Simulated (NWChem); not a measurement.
**C2H2NOS+ (SMILES c1no[cH+]s1) at 3 levels**

Aim: a comparison of 3 runs (HF/STO-3G, HF/3-21G, B3LYP/6-31G*) of C2H2NOS+. 

Program for the calculation: NWChem 7.3.0.

### 1 The molecule

The species is C2H2NOS+ (7 atoms), meant as a singlet with charge +1. As SMILES, `c1no[cH+]s1`. The shape is that of a GFN2-xTB optimisation.

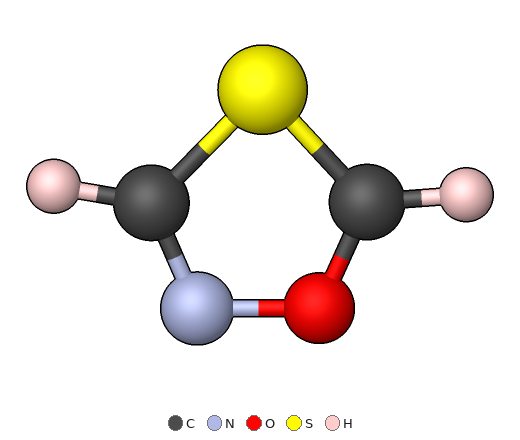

The structure, seen from a chosen angle (carbon dark grey, nitrogen light blue, oxygen red, sulfur yellow, hydrogen pink).

### 2 Energy and gradient at HF/STO-3G (run 1)

The input, m1.nw:

```
start m1
title "C2H2NOS"
memory 2200 mb
charge 1
geometry units atomic noautosym nocenter noautoz
 C  -1.07245737  1.29659779  1.46508577
 N  -2.02894225 -0.84298793  0.93337353
 O  -0.65223897 -2.11571847 -0.72595719
 C   1.36256812 -0.95244086 -1.47132186
 S   1.75151156  1.90973832 -0.15157493
 H  -1.94078652  2.58193280  2.77948477
 H   2.58034543 -1.87710275 -2.82909008
end
basis spherical bse
 * library STO-3G
end
scf
 thresh 1e-08
 maxiter 80
 print medium
end
task scf gradient
```

Launch:

```console
$ nwchem m1.nw > m1.out
```

The program printed:

```text
[...]
  functions       =    31
[...]
  wavefunction    = RHF
[...]
         Total SCF energy =   -596.474432628954
      One-electron energy =  -1247.419957839727
      Two-electron energy =    430.822675431180
 Nuclear repulsion energy =    220.122849779593
        Time for solution =      1.4s
[...]
                         RHF ENERGY GRADIENTS
    atom               coordinates                        gradient
                 x          y          z           x          y          z
   1 C      -1.072457   1.296598   1.465086   -0.031395  -0.036658   0.001710
   2 N      -2.028942  -0.842988   0.933374    0.091590   0.002912  -0.061940
   3 O      -0.652239  -2.115718  -0.725957   -0.023314   0.066478   0.053054
   4 C       1.362568  -0.952441  -1.471322   -0.027360  -0.026182   0.004639
   5 S       1.751512   1.909738  -0.151575   -0.004759  -0.006222  -0.000486
   6 H      -1.940787   2.581933   2.779485    0.005328  -0.008504  -0.008458
   7 H       2.580345  -1.877103  -2.829090   -0.010090   0.008176   0.011481
[...]
```

Wall time 2.8 s (1 thread of Intel Xeon 6975P-C (Granite Rapids), shared host); peak memory 0.097 GiB.

### 3 Energy and forces at HF/3-21G (run 2)

The input, c2h2nos.nw:

```
start c2h2nos
memory total 2200 mb
charge 1
geometry noautosym nocenter noautoz
   C     -0.567520     0.686130     0.775290
   N     -1.073670    -0.446090     0.493920
   O     -0.345150    -1.119590    -0.384160
   C      0.721040    -0.504010    -0.778590
   S      0.926860     1.010590    -0.080210
   H     -1.027020     1.366300     1.470840
   H      1.365460    -0.993320    -1.497090
end
basis spherical bse
   C library 3-21G
   N library 3-21G
   O library 3-21G
   S library 3-21G
   H library 3-21G
end
scf
   thresh 1e-08
   maxiter 80
end
task scf gradient
```

Launch:

```console
$ nwchem c2h2nos.nw > c2h2nos.out
```

The program printed:

```text
[...]
  functions       =    53
[...]
  wavefunction    = RHF
[...]
         Total SCF energy =   -600.202356431488
      One-electron energy =  -1250.072146868308
      Two-electron energy =    429.746924869598
 Nuclear repulsion energy =    220.122865567222
        Time for solution =      1.6s
[...]
                         RHF ENERGY GRADIENTS
    atom               coordinates                        gradient
                 x          y          z           x          y          z
   1 C      -1.072457   1.296598   1.465086    0.022763  -0.003150  -0.017033
   2 N      -2.028942  -0.842988   0.933373    0.069406  -0.037271  -0.069024
   3 O      -0.652239  -2.115718  -0.725957   -0.049994   0.033000   0.052869
   4 C       1.362568  -0.952441  -1.471322   -0.022433   0.027539   0.031143
   5 S       1.751511   1.909738  -0.151575   -0.024601  -0.023851   0.003474
   6 H      -1.940786   2.581933   2.779485   -0.002317   0.006889   0.005362
   7 H       2.580345  -1.877103  -2.829090    0.007176  -0.003156  -0.006792
[...]
```

Wall time 3 s (1 thread of Intel Xeon 6975P-C (Granite Rapids), shared host); peak memory 0.097 GiB.

### 4 Energy and forces at B3LYP/6-31G(d) (Cartesian functions) (run 3)

The input, m1.nw:

```
START m1
memory 2200 mb
charge 1

GEOMETRY units au noautosym nocenter noautoz
 C     -1.07245737     1.29659779     1.46508577
 N     -2.02894225    -0.84298793     0.93337353
 O     -0.65223897    -2.11571847    -0.72595719
 C      1.36256812    -0.95244086    -1.47132186
 S      1.75151156     1.90973832    -0.15157493
 H     -1.94078652     2.58193280     2.77948477
 H      2.58034543    -1.87710275    -2.82909008
END

BASIS "ao basis" cartesian
 * library 6-31G*
END

DFT
 xc b3lyp
 grid xfine
 convergence energy 1e-08
 maxiter 100
 mulliken
 print medium
END

TASK dft gradient
```

Launch:

```console
$ nwchem m1.nw > m1.out
```

The program printed:

```text
[...]
          Wavefunction type:  closed shell.
          No. of atoms     :     7
          No. of electrons :    44
[...]
          Charge           :     1
          Spin multiplicity:     1
[...]
          AO basis - number of functions:    83
[...]
              XC Information
              --------------
                         B3LYP Method XC Potential
                     Hartree-Fock (Exact) Exchange  0.200
                        Slater Exchange Functional  0.800 local
                    Becke 1988 Exchange Functional  0.720 non-local
              Lee-Yang-Parr Correlation Functional  0.810
                  VWN I RPA Correlation Functional  0.190 local
[...]
 d= 0,ls=0.0,diis     1   -605.0990365374 -8.25D+02  1.84D-02  1.37D+00     3.6
[...]
 d= 0,ls=0.0,diis    11   -605.2074535450 -2.14D-09  9.70D-07  6.10D-09    23.9
         Total DFT energy =     -605.207453545015
      One electron energy =    -1255.798693595248
           Coulomb energy =      482.903112255424
    Exchange-Corr. energy =      -52.434721984784
 Nuclear repulsion energy =      220.122849779593
[...]
      Total Density - Mulliken Population Analysis
     ---------------------------------------------
    Atom       Charge   Shell Charges
 -----------   ------   -------------------------------------------------------
    1 C    6     6.12   1.99  0.74  2.04  0.54  0.79  0.03
    2 N    7     6.96   1.99  0.86  2.33  0.89  0.86  0.03
    3 O    8     8.15   1.99  0.94  2.89  0.91  1.37  0.05
    4 C    6     5.97   1.99  0.74  1.98  0.54  0.67  0.05
    5 S   16    15.43   2.00  1.99  5.97  1.48  2.97  0.40  0.57  0.06
    6 H    1     0.68   0.50  0.18
    7 H    1     0.67   0.50  0.17
[...]
  wavefunction    = closed shell
[...]
```

It took 31 s on 1 thread of Intel Xeon 6975P-C (Granite Rapids), shared host; peak memory 0.14 GiB.

### 5 The series

| run | level | Cartesian functions | iteration cap | energy (Eh) | HOMO energy (eV) | LUMO energy (eV) | HOMO–LUMO gap (eV) | wall time |
| --- | --- | --- | --- | --- | --- | --- | --- | --- |
| 1 | HF/STO-3G | no | 80 | -596.474433 | -17.14 | -2.81 | 14.33 | 2.8 s |
| 2 | HF/3-21G | no | 80 | -600.202356 | -18.53 | -5.08 | 13.44 | 3 s |
| 3 | B3LYP/6-31G* (Cartesian functions) | yes | 100 | -605.207454 | -15.03 | -8.75 | 6.28 | 31 s |

### 6 What came out

| quantity | value |
| --- | --- |
| run 3: total energy | -605.20745 Eh |
| run 3: HOMO energy | -15.03 eV |
| run 3: LUMO energy | -8.75 eV |
| run 3: HOMO–LUMO gap | 6.28 eV |
| run 3: largest force on an atom | 2.811 eV/Å |

In words: The HOMO–LUMO gap runs from 6.28 eV (B3LYP/6-31G*) to 14.33 eV (HF/STO-3G). The two ends differ in method and basis. In run 1 the basis is minimal, so the values are rough. All runs together took 36 s, the longest 31 s.
